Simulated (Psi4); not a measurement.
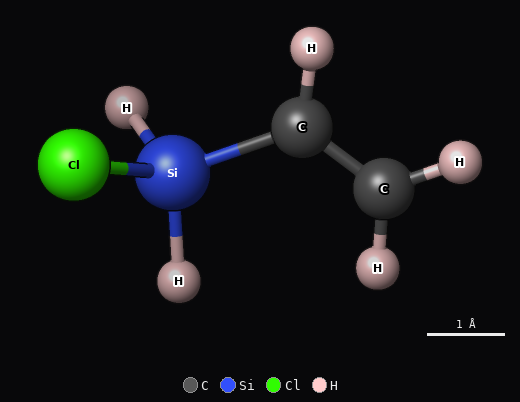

Figure 1. The structure as given in the input (ball-and-stick view, seen at a tilt).

Run report: C$_{2}$H$_{5}$ClSi, single-point calculation

System: C$_{2}$H$_{5}$ClSi, SMILES C=C[SiH2]Cl.
Method: r2SCAN/def2-TZVPP, RKS (Psi4 1.11).

The geometry comes from this level: PBE0-D4/def2-TZVP.

The input (input.dat)
```
memory 1.6 GB

molecule system {
  0 1
  C      0.396300     1.358000    -0.670900
  C      0.503500     0.462500     0.307200
  Si    -0.556200    -1.050900     0.359200
  Cl     0.613200    -2.745400     0.263100
  H     -0.307800     1.229100    -1.488500
  H      1.004400     2.257700    -0.701800
  H      1.229100     0.635300     1.099800
  H     -1.324800    -1.144200     1.623700
  H     -1.469200    -1.048400    -0.808900
  symmetry c1
}

set {
  basis def2-TZVPP
  reference rks
  scf_type df
}

energy("r2scan")
```

Command:
```bash
psi4 input.dat output.dat -n 1
```

The program's output
```
Psi4 1.11 release

   => Loading Basis Set <=

    Name: DEF2-TZVPP
    Role: ORBITAL
    Keyword: BASIS

         ---------------------------------------------------------
                                   SCF
                              RKS Reference
                        1 Threads,   1525 MiB Core
         ---------------------------------------------------------

  ==> Geometry <==

    Molecular point group: c1
    Full point group: C1

    Geometry (in Angstrom), charge = 0, multiplicity = 1:

       Center              X                  Y                   Z               Mass
    ------------   -----------------  -----------------  -----------------  -----------------
         C            0.224482248409     2.462679539932    -0.829701706533    12.000000000000
         C            0.331682248409     1.567179539932     0.148398293467    12.000000000000
         SI          -0.728017751591     0.053779539932     0.200398293467    27.976926534650
         CL           0.441382248409    -1.640720460068     0.104298293467    34.968852682000
         H           -0.479617751591     2.333779539932    -1.647301706533     1.007825032230
         H            0.832582248409     3.362379539932    -0.860601706533     1.007825032230
         H            1.057282248409     1.739979539932     0.940998293467     1.007825032230
         H           -1.496617751591    -0.039520460068     1.464898293467     1.007825032230
         H           -1.641017751591     0.056279539932    -0.967701706533     1.007825032230

  Running in c1 symmetry.

  Rotational constants: A =      0.39739  B =      0.07236  C =      0.06647 [cm^-1]
  Rotational constants: A =  11913.45296  B =   2169.24874  C =   1992.65106 [MHz]
  Nuclear repulsion =  194.221231407772052

  Charge       = 0
  Multiplicity = 1
  Electrons    = 48
  Nalpha       = 24
  Nbeta        = 24

  ==> Algorithm <==

  SCF Algorithm Type is DF.
  DIIS enabled.
  MOM disabled.
  Fractional occupation disabled.
  Guess Type is SAD.
  Energy threshold   = 1.00e-06
  Density threshold  = 1.00e-06
  Integral threshold = 1.00e-12

  ==> Primary Basis <==

  Basis Set: DEF2-TZVPP
    Blend: DEF2-TZVPP
    Number of shells: 80
    Number of basis functions: 216
    Number of Cartesian functions: 243
    Spherical Harmonics?: true
    Max angular momentum: 3

  ==> DFT Potential <==

   => LibXC <=

    Version 7.1.2

   => Composite Functional: R2SCAN <=

    r2SCAN Meta-GGA XC Functional  (0.1021/acs.jpclett.0c02405)

    Deriv               =              1
    GGA                 =           TRUE
    Meta                =           TRUE

    Exchange Hybrid     =          FALSE
    MP2 Hybrid          =          FALSE

   => Exchange Functionals <=

    1.0000   XC_MGGA_X_R2SCAN

   => Correlation Functionals <=

    1.0000   XC_MGGA_C_R2SCAN

   => LibXC Density Thresholds  <==

    XC_MGGA_C_R2SCAN:  1.00E-15
    XC_MGGA_X_R2SCAN:  1.00E-11

   => Molecular Quadrature <=

    Radial Scheme          =       TREUTLER
    Pruning Scheme         =           NONE
    Nuclear Scheme         =       TREUTLER

    Blocking Scheme        =         OCTREE
    BS radius alpha        =              1
    Pruning alpha          =              1
    Radial Points          =             75
    Spherical Points       =            302
    Total Points           =         194032
    Total Blocks           =           1497
    Max Points             =            256
    Max Functions          =            208
    Weights Tolerance      =       1.00E-15

   => Loading Basis Set <=

    Name: (DEF2-TZVPP AUX)
    Role: JKFIT
    Keyword: DF_BASIS_SCF

  ==> Integral Setup <==

  DFHelper Memory: AOs need 0.172 GiB; user supplied 0.172 GiB.
  SCF_SUBTYPE=INCORE selected. In-core MEM_DF algorithm will be used.
  Using in-core AOs.

  ==> MemDFJK: Density-Fitted J/K Matrices <==

    J tasked:                   Yes
    K tasked:                    No
    wK tasked:                   No
    Memory [MiB]:               176
    Algorithm:                 Core
    Schwarz Cutoff:           1E-12
    Mask sparsity (%):       6.7515
    Fitting Condition:        1E-10

   => Auxiliary Basis Set <=

  Basis Set: (DEF2-TZVPP AUX)
    Blend: DEF2-UNIVERSAL-JKFIT
    Number of shells: 156
    Number of basis functions: 496
    Number of Cartesian functions: 588
    Spherical Harmonics?: true
    Max angular momentum: 4

  Cached 33.3% of DFT collocation blocks in 0.697 [GiB].

  Minimum eigenvalue in the overlap matrix is 1.5812545870E-04.
  Reciprocal condition number of the overlap matrix is 2.0957183214E-05.
    Using symmetric orthogonalization.

  ==> Pre-Iterations <==

  SCF Guess: Superposition of Atomic Densities via on-the-fly atomic UHF (no occupation information).

   -------------------------
    Irrep   Nso     Nmo
   -------------------------
     A        216     216
   -------------------------
    Total     216     216
   -------------------------

  ==> Iterations <==

                           Total Energy        Delta E     RMS |[F,P]|

   @DF-RKS iter SAD:  -828.36643241397894   -8.28366e+02   0.00000e+00
   @DF-RKS iter   1:  -828.51279490397462   -1.46362e-01   4.03521e-03 ADIIS/DIIS
   @DF-RKS iter   2:  -828.13326942507092    3.79525e-01   5.16314e-03 ADIIS/DIIS
   @DF-RKS iter   3:  -828.87143024455122   -7.38161e-01   7.36233e-04 ADIIS/DIIS
   @DF-RKS iter   4:  -828.88198279918242   -1.05526e-02   3.23977e-04 ADIIS/DIIS
   @DF-RKS iter   5:  -828.88304536762939   -1.06257e-03   2.20408e-04 ADIIS/DIIS
   @DF-RKS iter   6:  -828.88428878945240   -1.24342e-03   3.83576e-05 DIIS
   @DF-RKS iter   7:  -828.88432414412569   -3.53547e-05   5.90249e-06 DIIS
   @DF-RKS iter   8:  -828.88432479290566   -6.48780e-07   2.50776e-06 DIIS
   @DF-RKS iter   9:  -828.88432494184406   -1.48938e-07   6.75411e-07 DIIS
  Energy and wave function converged.

  ==> Post-Iterations <==

   Electrons on quadrature grid:
      Ntotal   =   48.0000156483 ; deviation = 1.565e-05

    Orbital Energies [Eh]
    ---------------------

    Doubly Occupied:

       1A   -101.177964     2A    -65.851106     3A    -10.058767
       4A    -10.044595     5A     -9.355359     6A     -7.096456
       7A     -7.091517     8A     -7.091362     9A     -5.227482
      10A     -3.570794    11A     -3.567522    12A     -3.567044
      13A     -0.785550    14A     -0.747159    15A     -0.567395
      16A     -0.497461    17A     -0.439266    18A     -0.392001
      19A     -0.364091    20A     -0.348736    21A     -0.324097
      22A     -0.289058    23A     -0.283082    24A     -0.274332

    Virtual:

      25A     -0.062934    26A      0.010850    27A      0.024729
      28A      0.047786    29A      0.057431    30A      0.079319
      31A      0.093916    32A      0.153251    33A      0.159759
      34A      0.170284    35A      0.178332    36A      0.190354
      37A      0.201719    38A      0.220422    39A      0.237247
      40A      0.243807    41A      0.264493    42A      0.279312
      43A      0.294294    44A      0.310324    45A      0.331770
      46A      0.351730    47A      0.379900    48A      0.384695
      49A      0.394859    50A      0.430527    51A      0.440413
      52A      0.449968    53A      0.473418    54A      0.488268
      55A      0.495312    56A      0.515594    57A      0.540136
      58A      0.555083    59A      0.559092    60A      0.597365
      61A      0.618042    62A      0.622230    63A      0.627258
      64A      0.678914    65A      0.700173    66A      0.766333
      67A      0.783645    68A      0.828151    69A      0.834777
      70A      0.874662    71A      0.899731    72A      0.910805
      73A      0.912414    74A      0.944860    75A      0.967962
      76A      1.003798    77A      1.028724    78A      1.043795
      79A      1.069363    80A      1.110548    81A      1.121572
      82A      1.145929    83A      1.190131    84A      1.198159
      85A      1.232665    86A      1.247551    87A      1.276907
      88A      1.305776    89A      1.322280    90A      1.344192
      91A      1.370229    92A      1.374596    93A      1.390971
      94A      1.411634    95A      1.440592    96A      1.481877
      97A      1.496013    98A      1.522131    99A      1.537133
     100A      1.551513   101A      1.591830   102A      1.617587
     103A      1.642369   104A      1.654243   105A      1.671443
     106A      1.719384   107A      1.769957   108A      1.798894
     109A      1.828285   110A      1.899244   111A      1.911663
     112A      1.929471   113A      1.976831   114A      2.050642
     115A      2.102180   116A      2.112396   117A      2.118226
     118A      2.171901   119A      2.214404   120A      2.222845
     121A      2.294461   122A      2.305149   123A      2.333388
     124A      2.350740   125A      2.448386   126A      2.486836
     127A      2.573428   128A      2.615213   129A      2.693813
     130A      2.754156   131A      2.757010   132A      2.801825
     133A      2.819180   134A      2.844270   135A      2.889604
     136A      2.910621   137A      2.930634   138A      2.945828
     139A      3.003991   140A      3.021103   141A      3.067691
     142A      3.154991   143A      3.211458   144A      3.219493
     145A      3.294058   146A      3.318117   147A      3.330868
     148A      3.377242   149A      3.385679   150A      3.409297
     151A      3.442033   152A      3.479175   153A      3.516022
     154A      3.532895   155A      3.572115   156A      3.591354
     157A      3.623200   158A      3.659074   159A      3.683440
     160A      3.734294   161A      3.784798   162A      3.809582
     163A      3.826455   164A      3.840706   165A      3.867407
     166A      3.888420   167A      3.916804   168A      3.994147
     169A      4.022775   170A      4.039753   171A      4.047823
     172A      4.101729   173A      4.129039   174A      4.179263
     175A      4.192916   176A      4.251611   177A      4.291330
     178A      4.330279   179A      4.416173   180A      4.469429
     181A      4.578018   182A      4.612439   183A      4.623793
     184A      4.671246   185A      4.713938   186A      4.739199
     187A      4.784857   188A      4.838271   189A      4.881455
     190A      5.059878   191A      5.091026   192A      5.146147
     193A      5.198111   194A      5.261291   195A      5.266764
     196A      5.352661   197A      5.411201   198A      5.536002
     199A      5.619208   200A      5.825192   201A      6.261527
     202A      6.388956   203A      6.819671   204A      6.881144
     205A      8.068973   206A      8.069937   207A      8.176018
     208A      8.181220   209A      8.196893   210A     10.795002
     211A     10.816771   212A     11.136690   213A     12.220550
     214A     22.736086   215A     23.457122   216A     25.027688

    Final Occupation by Irrep:
              A
    DOCC [    24 ]
    NA   [    24 ]
    NB   [    24 ]

  @DF-RKS Final Energy:  -828.88432494184406

   => Energetics <=

    Nuclear Repulsion Energy =            194.2212314077720521
    One-Electron Energy =               -1528.7122401027786509
    Two-Electron Energy =                 567.4292609609138935
    DFT Exchange-Correlation Energy =     -61.8225772077512872
    Empirical Dispersion Energy =           0.0000000000000000
    VV10 Nonlocal Energy =                  0.0000000000000000
    Total Energy =                       -828.8843249418440564

Computation Completed

Properties will be evaluated at   0.000000,   0.000000,   0.000000 [a0]

Properties computed using the SCF density matrix

 Multipole Moments:

 ------------------------------------------------------------------------------------
     Multipole            Electronic (a.u.)      Nuclear  (a.u.)        Total (a.u.)
 ------------------------------------------------------------------------------------

 L = 1.  Multiply by 2.5417464519 to convert [e a0] to [Debye]
 Dipole X            :          1.9478421           -2.0393019           -0.0914598
 Dipole Y            :         -7.7368365            8.4900064            0.7531699
 Dipole Z            :          1.0400776           -1.0939283           -0.0538507
 Magnitude           :                                                    0.7606114

 ------------------------------------------------------------------------------------

	total time  =         29 seconds =       0.48 minutes

    Psi4 run time: 0:00:29.01
```

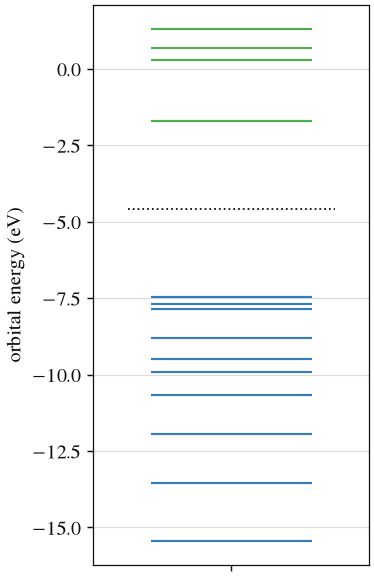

Figure 2. Orbital energies near the frontier; the dotted line parts filled from empty levels, and levels within 0.02 eV of each other stand side by side. Highest filled −7.46 eV, lowest empty −1.71 eV, 5.75 eV apart.

Results in brief

```csv
quantity,value
outcome,converged
total energy,−828.884325 hartree
basis functions,216
HOMO,−7.46 eV
LUMO,−1.71 eV
dipole moment,1.93 D
hardware,"1 thread of Intel Xeon (Sapphire Rapids), 16 GiB of memory available, shared host"
wall time,30 s
peak memory,1.1 GiB
```
